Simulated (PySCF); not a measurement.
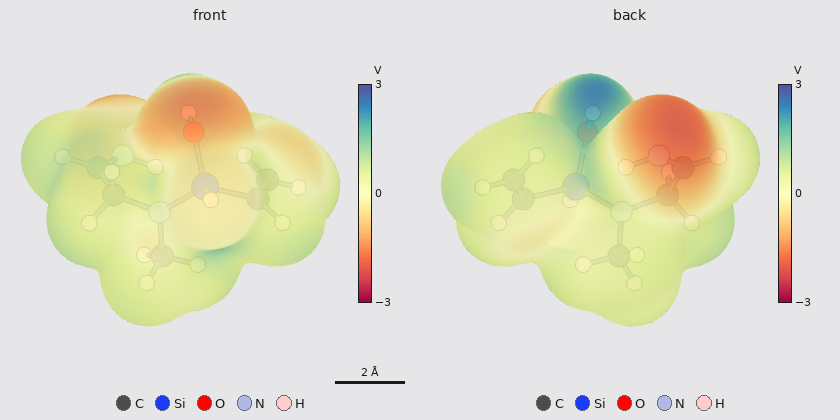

Figure 1: C$_{5}$H$_{12}$N$_{2}$OSi. The electrostatic potential painted on the density surface at 0.002 e/bohr³, seen from the front and from behind; the colour scale runs from red (negative) to blue (positive).

Geometry: GFN2-xTB.

The calculation used PySCF 2.14.0, PBE0/pcSseg-1, SCF density, gas phase, non-relativistic.

```xyz
21

C     2.7935    0.1640   -0.6561
C     2.1791   -0.9385   -0.2573
Si    0.6193   -0.9894    0.8041
O     0.6677   -0.0353    2.1218
N    -0.6778   -0.4620   -0.2035
C    -0.8132   -0.8154   -1.5950
C    -1.8569    0.1499    0.3582
C    -1.8648    1.6473    0.1627
N    -0.9317    2.3527   -0.2837
H     3.6938    0.1488   -1.2526
H     2.4250    1.1468   -0.4035
H     2.6084   -1.8900   -0.5441
H     0.4262   -2.2875    1.4502
H     0.8046    0.9058    2.0452
H    -1.1314    0.0506   -2.1827
H     0.1461   -1.1590   -1.9729
H    -1.5519   -1.6141   -1.7353
H    -1.8926   -0.0395    1.4349
H    -2.7665   -0.2780   -0.0818
H    -2.7757    2.1557    0.4668
H    -0.1099    1.8041   -0.5514
```

Describe the electrostatic potential map.

The most negative region (about −2.0 V) lies over N9, the most positive (about +2.3 V) over H14. N9 is a likely acceptor of a hydrogen bond.

What dipole moment does the calculation give?

Its dipole moment is 1.71 D.

Time and hardware: the PBE0/pcSseg-1 NMR shielding run behind this (21 atoms in its input) needed 96 s on one thread of Arm Neoverse N1, with a peak memory of 0.93 GiB. The host was shared with other jobs, which can slow a run.
